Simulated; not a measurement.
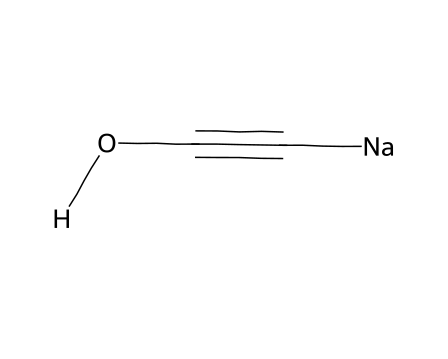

The drawing above gives the connectivity. Computed geometry: PBE0-D4/def2-TZVP optimisation. No frequency run is at hand to confirm it as a minimum.

Describe the 3D structure.

Formula C2HNaO. SMILES: `OC#[C][Na]`. Among its groups: alkyne. All atoms lie on one plane. Coordination: 1 O bent; 2 C linear.

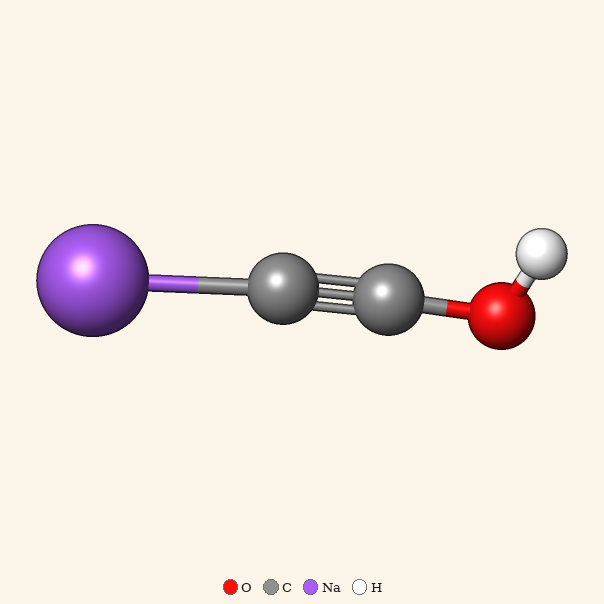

The PBE0-D4/def2-TZVP relaxation behind this (5 atoms in its input) needed 6 s on 2 threads of AMD EPYC 9R45. The host was shared with other jobs. The program was a development build.
